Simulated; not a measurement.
# Single-point calculation, with input and output: RbH₂N

System: RbH₂N (P6₃/mmc, 8 atoms in the cell).
Method: DFT PBE, scalar-relativistic, plane waves, PAW, spin-polarised.

The structure was made by swapping elements on the sites of another compound; it need not be a known phase. It belongs to a series of runs on one base structure; here: LiNbO2 type (P6_3/mmc, No. 194). Figures and captions count atoms from 1; the log counts them from 0 in places.

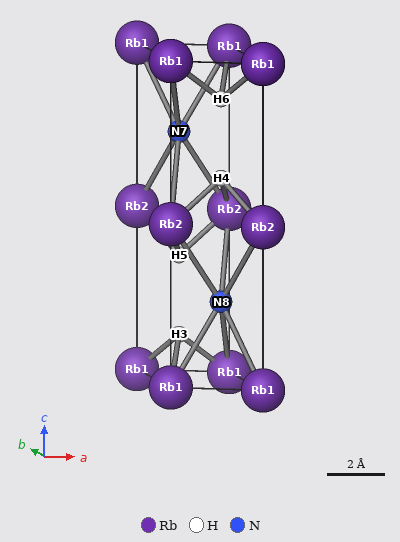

The input geometry (ball-and-stick view of the cell of the calculation, seen slightly off an axis; atoms are numbered from 1 in the order of the input). An atom can appear more than once, as a periodic image.

The input
```yaml
crystal:
  lattice:
    - [3.328650928, 0.0, 0.0]
    - [-1.6643254639, 2.882696264, 0.0]
    - [0.0, 0.0, 11.9186446801]
  atoms:
    - { symbol: Rb, position: [0.0, 0.0, 0.0] }
    - { symbol: Rb, position: [0.0, 0.0, 0.5] }
    - { symbol: H, position: [0.3333333333, 0.6666666667, 0.1285] }
    - { symbol: H, position: [0.6666666667, 0.3333333333, 0.6285] }
    - { symbol: H, position: [0.3333333333, 0.6666666667, 0.3715] }
    - { symbol: H, position: [0.6666666667, 0.3333333333, 0.8715] }
    - { symbol: "N", position: [0.3333333333, 0.6666666667, 0.75], spin: 1.0 }
    - { symbol: "N", position: [0.6666666667, 0.3333333333, 0.25], spin: 1.0 }
basis:
  ecutwfc: 420
kpoints:
  mp_grid: { grid: [6, 6, 2] }
hamiltonian:
  xc: pbe
scf:
  occupations: { method: gaussian, width: 0.1 }
  lower_state_search: "off"
output:
  forces: true
  stress: true
  eigenvalues: true
  populations: true
magnetization:
  spin_polarized: true
```

Machine: 1 thread of Arm Neoverse V1, 24 GiB of memory available, shared host.

Launch command:
```bash
dft run input.yaml --threads 1 --pin off --max-ram 2560MiB --backend cpu --events-out ev --progress --plain --runs-dir out
```

What the program printed
```
Engine: dft, aarch64-unknown-linux-gnu
Pseudopotentials: kind: paw
Pseudopotential: Rb, paw, valence charge 9, recommended cutoff 420 eV (normal), Rb.paw
Pseudopotential: H, paw, valence charge 1, recommended cutoff 420 eV (normal), H.paw
Pseudopotential: N, paw, valence charge 5, recommended cutoff 420 eV (normal), N.paw
Functional definition: PBE
  parameter kappa = 0.804
  parameter beta = 0.06672455060314922
  exchange = pbe_x(kappa = kappa, mu = beta*pi^2/3)
  correlation = pbe_c(beta = beta)
Crystal: 8 atoms, lattice volume = 114.365 Å³
Basis set: ecut = 420 eV, 2283 PW (Γ), exchange–correlation on 48×48×160 points (8 copies of the dense FFT grid, shifted against one another)
Bands: 25, of which v1, the nominal top of the filled ones, is band 16 counted from 1 (15 counted from 0)
Symmetry: 24 space group operations
Space group: P63/mmc (ITA 194), of the structure as read, at distance tolerance 4.9e-5 Å
Magnetic group: BNS 194.263 (UNI 1493), of the structure as read, at distance tolerance 4.9e-5 Å
k-points: 14 of 72
Non-local potential: Rb, projectors of the file, l = 0: 3, l = 1: 2, l = 2: 2
Non-local potential: H, projectors of the file, l = 0: 2, l = 1: 1
Non-local potential: N, projectors of the file, l = 0: 2, l = 1: 2, l = 2: 1
PAW form: soft (Blöchl's): semilocal exchange-correlation on the pseudo side does not see the compensation charge
PAW one-centre angular grid: Rb, 110 points (default); XC on 64 Gauss nodes
PAW one-centre angular grid: H, 110 points (default); XC on 64 Gauss nodes
PAW one-centre angular grid: N, 110 points (default); XC on 64 Gauss nodes
Initial density: superposition of atomic densities (chi_scale 0.1, normalization cell, long waves kept (reshape's long-wave potential 0.13 eV rms))
Starting moments: Σ|m| = 2 μB on 2 of 8 sites
Initial wavefunctions: pseudopotential atomic-orbital guess
Functional: x = pbe(κ = 0.804, μ = 0.2195149727645171), c = pbe(β = 0.06672455060314922)
SCF iter   1: F=—  HF=-7364.472880 eV  |F-HF|=—  |Δ(HF+E_count)|=         —  Δρ=1.07e-1 (↑1.07e-1 ↓8.13e-2)  dr2=1.03e2  dr2_m=2.13e-1  M=1.583 μB ∫|m|=1.606 μB  β_m=0.30  ethr=3.10e-3  ⟨swp⟩=10.0  Hψ=4261  notcnv=0
preconditioner: auto → Kerker (q_TF=auto, 2.206 Å⁻¹)  [metal: Δε(μ)=0.024 eV  Ē_g=11.732 eV  σ=0.100 eV  W_gap=0.13  n_scr=14 (ndim 8)  ℏωp=18.4 eV  f_vac=0.000  D(μ)=2.29/eV (n_scr^D=6)]
spin=Collinear: Kerker preconditioning applied to the charge; magnetization (m = ρ↑ − ρ↓) channel mixes plain (no charge-response kernel on spin).
SCF iter   2: F=—  HF=-7351.982703 eV  |F-HF|=—  |Δ(HF+E_count)|=    1.25e1  Δρ=4.32e-2 (↑2.06e-2 ↓4.32e-2)  dr2=1.30e1  dr2_m=3.45e-1  M=2.871 μB ∫|m|=2.909 μB  β_m=1.00  ethr=3.10e-3  ⟨swp⟩=3.5  Hψ=1590  notcnv=0  defer=79
SCF iter   3: F=—  HF=-7351.209343 eV  |F-HF|=—  |Δ(HF+E_count)|=   7.73e-1  Δρ=3.91e-2 (↑3.91e-2 ↓1.20e-2)  dr2=1.88e0  dr2_m=4.72e-1  M=3.480 μB ∫|m|=3.875 μB  β_m=1.00  ethr=3.10e-3  ⟨swp⟩=2.9  Hψ=1401  notcnv=0  defer=65
SCF iter   4: F=—  HF=-7351.305220 eV  |F-HF|=—  |Δ(HF+E_count)|=   9.59e-2  Δρ=1.97e-2 (↑1.97e-2 ↓1.57e-2)  dr2=1.81e0  dr2_m=2.04e-1  M=3.946 μB ∫|m|=4.551 μB  β_m=1.00  ethr=3.10e-3  ⟨swp⟩=2.0  Hψ=1033  notcnv=0  defer=65
SCF iter   5: F=—  HF=-7350.856959 eV  |F-HF|=—  |Δ(HF+E_count)|=   4.48e-1  Δρ=8.58e-3 (↑8.58e-3 ↓6.82e-3)  dr2=1.97e-1  dr2_m=2.60e-3  M=3.876 μB ∫|m|=4.650 μB  β_m=1.00  ethr=3.10e-3  ⟨swp⟩=3.1  Hψ=1200  notcnv=0  defer=65
SCF iter   6: F=—  HF=-7350.971382 eV  |F-HF|=—  |Δ(HF+E_count)|=   1.14e-1  Δρ=7.88e-3 (↑7.88e-3 ↓5.18e-3)  dr2=2.08e-1  dr2_m=3.72e-3  M=3.839 μB ∫|m|=4.708 μB  β_m=1.00  ethr=6.17e-4  ⟨swp⟩=1.6  Hψ=862  notcnv=0  defer=69
SCF iter   7: F=—  HF=-7351.022763 eV  |F-HF|=—  |Δ(HF+E_count)|=   5.14e-2  Δρ=3.03e-3 (↑3.03e-3 ↓2.83e-3)  dr2=5.06e-2  dr2_m=3.58e-3  M=3.928 μB ∫|m|=4.771 μB  β_m=1.00  ethr=6.17e-4  ⟨swp⟩=2.6  Hψ=1164  notcnv=0  defer=69
SCF iter   8: F=—  HF=-7351.045833 eV  |F-HF|=—  |Δ(HF+E_count)|=   2.31e-2  Δρ=2.52e-3 (↑2.47e-3 ↓2.52e-3)  dr2=6.71e-3  dr2_m=4.32e-3  M=3.993 μB ∫|m|=4.881 μB  β_m=1.00  ethr=1.58e-4  ⟨swp⟩=2.3  Hψ=1099  notcnv=0  defer=69
SCF iter   9: F=—  HF=-7351.060105 eV  |F-HF|=—  |Δ(HF+E_count)|=   1.43e-2  Δρ=1.21e-3 (↑1.21e-3 ↓3.82e-4)  dr2=2.57e-3  dr2_m=5.04e-4  M=3.994 μB ∫|m|=4.925 μB  β_m=1.00  ethr=2.10e-5  ⟨swp⟩=2.1  Hψ=1039  notcnv=0  defer=69
SCF iter  10: F=—  HF=-7351.069024 eV  |F-HF|=—  |Δ(HF+E_count)|=   8.92e-3  Δρ=8.56e-4 (↑8.56e-4 ↓3.25e-4)  dr2=3.81e-4  dr2_m=3.30e-4  M=3.997 μB ∫|m|=4.957 μB  β_m=0.30  ethr=8.03e-6  ⟨swp⟩=2.3  Hψ=1081  notcnv=0  defer=69
Mixer restart at iter 10: flushing history
spin-set hold released at iteration 10 (site moments contracting): the magnetisation degrees of freedom join the quasi-Newton model from the next iteration; the mixer history was flushed
SCF iter  11: F=—  HF=-7351.073926 eV  |F-HF|=—  |Δ(HF+E_count)|=   4.90e-3  Δρ=6.51e-4 (↑6.51e-4 ↓4.51e-4)  dr2=6.97e-5  dr2_m=2.99e-4  M=3.998 μB ∫|m|=4.969 μB  β_m=0.65  ethr=1.19e-6  ⟨swp⟩=2.0  Hψ=739  notcnv=0  defer=69
SCF iter  12: F=—  HF=-7351.079522 eV  |F-HF|=—  |Δ(HF+E_count)|=   5.60e-3  Δρ=4.94e-4 (↑4.94e-4 ↓2.26e-4)  dr2=1.30e-4  dr2_m=1.19e-4  M=3.999 μB ∫|m|=5.007 μB  β_m=0.71  ethr=2.18e-7  ⟨swp⟩=3.0  Hψ=1211  notcnv=0  defer=69
SCF iter  13: F=—  HF=-7351.079635 eV  |F-HF|=—  |Δ(HF+E_count)|=   1.13e-4  Δρ=2.79e-4 (↑1.18e-4 ↓2.79e-4)  dr2=1.11e-4  dr2_m=3.96e-5  M=3.999 μB ∫|m|=5.019 μB  β_m=0.85  ethr=2.18e-7  ⟨swp⟩=2.0  Hψ=1011  notcnv=0  defer=69
SCF iter  14: F=—  HF=-7351.079685 eV  |F-HF|=—  |Δ(HF+E_count)|=   4.95e-5  Δρ=1.26e-4 (↑4.05e-5 ↓1.26e-4)  dr2=3.78e-5  dr2_m=6.48e-6  M=3.999 μB ∫|m|=5.028 μB  β_m=0.93  ethr=2.18e-7  ⟨swp⟩=2.0  Hψ=841  notcnv=0  defer=69
SCF iter  15: F=—  HF=-7351.079687 eV  |F-HF|=—  |Δ(HF+E_count)|=   2.70e-6  Δρ=1.75e-5 (↑1.75e-5 ↓1.60e-5)  dr2=4.46e-6  dr2_m=2.58e-8  M=3.999 μB ∫|m|=5.033 μB  β_m=0.96  ethr=1.18e-7  ⟨swp⟩=2.1  Hψ=825  notcnv=0  defer=69
SCF iter  16: F=—  HF=-7351.079687 eV  |F-HF|=—  |Δ(HF+E_count)|=   5.41e-7  Δρ=4.38e-6 (↑4.38e-6 ↓4.37e-6)  dr2=2.74e-7  dr2_m=1.73e-9  M=3.999 μB ∫|m|=5.033 μB  β_m=0.98  ethr=1.40e-8  ⟨swp⟩=2.0  Hψ=695  notcnv=0  defer=69
SCF iter  17: F=-7351.079687 eV  HF=-7351.079687 eV  |F-HF|=5.55e-9  |Δ(HF+E_count)|=   4.42e-9  Δρ=9.29e-7 (↑9.29e-7 ↓9.07e-7)  dr2=4.90e-9  dr2_m=1.04e-10  M=3.999 μB ∫|m|=5.033 μB  ethr=3.13e-10  ⟨swp⟩=11.8  Hψ=3605  notcnv=0
SCF 1 converged in 17 iterations: F = -7351.079687 eV  dr2 = 4.90e-9
  greatest PAW one-centre occupation: 0.974 electrons in one spin orbital (limit 2), on the Rb atom at site 1 (counted from 0), in its partial waves of l = 0
```

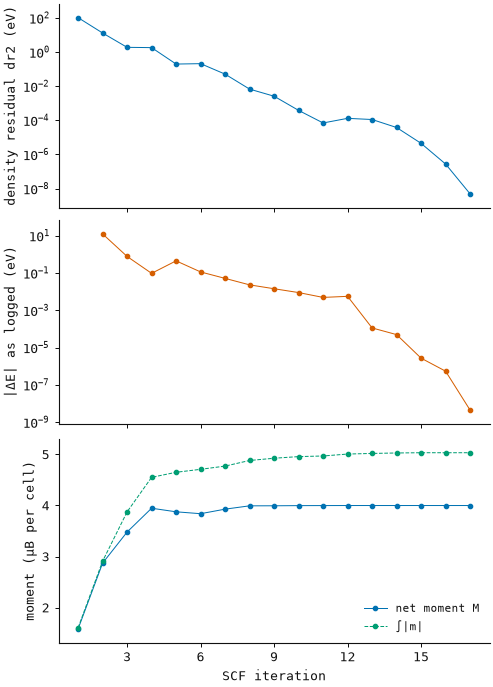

Convergence of the self-consistent field: density residual dr2, size of the energy change and magnetic moment against the SCF iteration. The residual falls almost steadily, with no more than small rises. The net moment goes from 1.6 to 4.0 μB per cell.

```
SCF converged after 17 iterations
Magnetization: 3.9988 μB (17.9994 up, 14.0006 down)
Absolute magnetization: 5.0306 μB (∫|ρ↑−ρ↓|, with the PAW one-centre terms)
Spin contamination: 0.4732 ħ² per cell (⟨S²⟩ above its minimum at these occupations)
Per-site moments (μB) at R_I (Å): [(-0.014222095554576259, 1.0136878712937583), (-0.01422209555457633, 1.013687871293758), (-0.11374875491203269, 0.9926042340313401), (-0.1137487549120329, 0.9926042340313401), (-0.11374875491203283, 0.9926042340313401), (-0.11374875491203325, 0.9926042340313401), (1.9368928003004608, 0.9926042340313401), (1.936892800300461, 0.9926042340313401)]
Free energy (F): -7351.079687 eV
Harris-Foulkes:  -7351.079687 eV  (|F-HF|=5.55e-9)
Internal energy: -7351.067453 eV  (E = F + TS)
E sigma→0 (E₀):  -7351.073570 eV
Entropy (-TS):   -0.012234 eV (-1.529 meV/atom)
Fermi energy:    3.821425 eV
--- Per-component energies (eV) ---
  E_band       = -192.072046
  E_kinetic    = 677.643152
  E_local      = -1441.966438  (includes V_loc(G=0)·N_el)
  E_nonlocal   = 449.216677
  E_hartree    = 349.056419
  E_xc         = -409.995518
  E_vxc        = -463.186085  (∫ρ·V_xc dr)
  E_paw        = -5489.854930  (= ΣΔE_a)
  E_vpaw       = -111.888416  (= ΣTr[D̂ρ^β])
  E_aug_tail   = -0.003909  (compensation charges beyond the density's cutoff)
  E_ewald      = -1485.162905
  E_smearing   = -0.012234  (= −TS)
  E_closure    = -0.000000  (closes the sum)
  Σ components = -7351.079687   (vs F -7351.079687, Δ=0.00e0)
--- Forces (eV/Å), atoms counted from 1 ---
  atom   1  Rb     0.00000000     0.00000000     0.00000000
  atom   2  Rb     0.00000000     0.00000000     0.00000000
  atom   3  H     -0.00000000     0.00000000     0.93841759
  atom   4  H      0.00000000    -0.00000000     0.93841759
  atom   5  H     -0.00000000     0.00000000    -0.93841759
  atom   6  H      0.00000000    -0.00000000    -0.93841759
  atom   7  N     -0.00000000     0.00000000     0.00000000
  atom   8  N      0.00000000    -0.00000000     0.00000000
  max |Σ_I F_I| component: 1.08e-19 eV/Å
--- Stress (GPa, compression-positive) ---
        7.463563      -0.000000       0.000000
       -0.000000       7.463563       0.000000
        0.000000       0.000000      -2.842858
  P = ⅓ Tr σ = 4.0281 GPa (40.281 kbar)
--- Band table (eV; the first three rows and the last of 28) ---
  k-point 0 ↑: bands = ["-23.2238", "-23.2233", "-10.5153", "-10.4368", "-7.5105", "-7.3072", "-6.1804", "-6.1804", "-6.1801", "-6.1801", "-0.4988", "0.4695", "1.6732", "2.2256", "2.2256", "2.2299", "2.2299", "3.6565", "3.8278", "5.3131", "7.7421", "8.4700", "10.8039", "10.8039", "10.8304"]
  k-point 1 ↑: bands = ["-23.2235", "-23.2235", "-10.4769", "-10.4769", "-7.4092", "-7.4092", "-6.1803", "-6.1803", "-6.1803", "-6.1803", "-0.1231", "-0.1231", "2.2281", "2.2281", "2.2281", "2.2281", "2.5160", "2.5160", "4.8063", "4.8063", "8.1139", "8.1139", "10.8173", "10.8173", "10.8173"]
  k-point 2 ↑: bands = ["-23.1278", "-23.1274", "-10.3830", "-10.3258", "-7.3437", "-7.1894", "-6.9096", "-6.8908", "-6.3198", "-6.3193", "-0.0523", "0.5506", "1.1650", "1.4831", "2.1361", "2.1416", "2.9170", "3.7516", "4.0198", "4.7199", "8.5203", "8.9121", "9.8402", "10.1659", "11.7343"]
  k-point 13 ↓: bands = ["-22.7830", "-22.7830", "-7.9599", "-7.9599", "-7.9478", "-7.9478", "-6.6999", "-6.6999", "-6.3820", "-6.3820", "1.3199", "1.3199", "2.6500", "2.6500", "4.0559", "4.0559", "4.0896", "4.0896", "5.9424", "5.9424", "9.6361", "9.6361", "10.4191", "10.4191", "11.3971"]
--- Löwdin populations: 8 sites ---
  site symbol       q [e]    m [muB]
     0     Rb      8.1946    -0.0308
     1     Rb      8.1946    -0.0308
     2      H      1.2547    -0.1535
     3      H      1.2547    -0.1535
     4      H      1.2547    -0.1535
     5      H      1.2547    -0.1535
     6      N      5.1745     2.3063
     7      N      5.1745     2.3063
  spilling = 0.007591 (of n_electrons = 32.000000)
```

File populations.tsv
```
# site	symbol	l	j	q_up	q_dn
# orbitals = lowdin
# n_electrons = 32.000000
# spilling = 0.007591
0	Rb	0_4S	-	0.957098	0.958550
0	Rb	0_5S	-	0.169442	0.178063
0	Rb	1_4P	-	2.955356	2.976045
1	Rb	0_4S	-	0.957098	0.958550
1	Rb	0_5S	-	0.169442	0.178063
1	Rb	1_4P	-	2.955356	2.976045
2	H	0_1S	-	0.550622	0.704121
3	H	0_1S	-	0.550622	0.704121
4	H	0_1S	-	0.550622	0.704121
5	H	0_1S	-	0.550622	0.704121
6	N	0_2S	-	0.985873	0.980702
6	N	1_2P	-	2.754509	0.453425
7	N	0_2S	-	0.985873	0.980702
7	N	1_2P	-	2.754509	0.453425
```

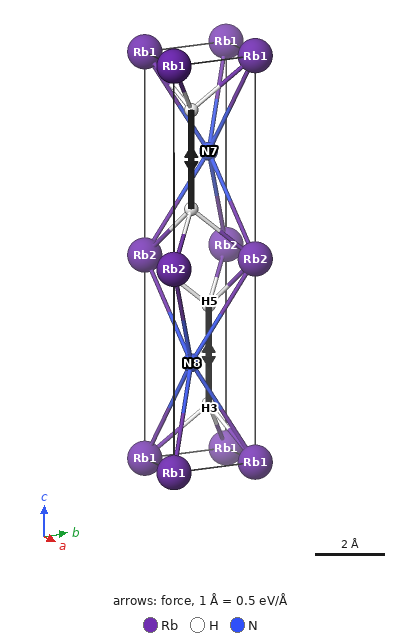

Forces on the atoms as black arrows (ball-and-stick view of the cell of the calculation, seen slightly off an axis; atoms are numbered from 1 in the order of the input). The largest act on all 4 H atoms (0.94 eV/Å). The geometry is not a stationary point of this energy.

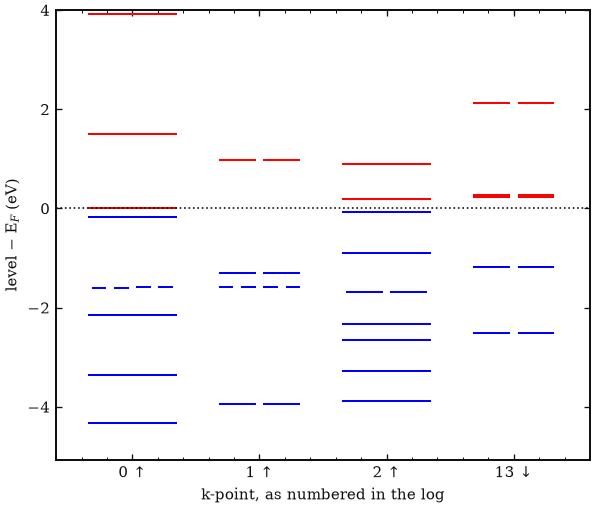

Kohn–Sham levels near the Fermi level (dotted) at the few k-points that the log prints; levels within 0.02 eV of each other stand side by side. Among these points the highest filled and lowest empty levels are 0.08 eV apart; the gap on the full mesh, 0.03 eV, has an edge at a point that isn't printed.

Results in brief

```tsv
quantity	value
outcome	converged
space group (tolerance 0.01 Å)	P6₃/mmc (194)
electrons treated	32
free energy	−7351.0797 eV
Fermi energy	3.821 eV
gap on the k-point mesh	0.03 eV
net moment of the cell	4.00 μB
integrated absolute moment	5.03 μB
pressure	4.03 GPa
largest force (length of the vector)	0.938 eV/Å
wall time	8.2 s
peak memory	0.38 GiB
```
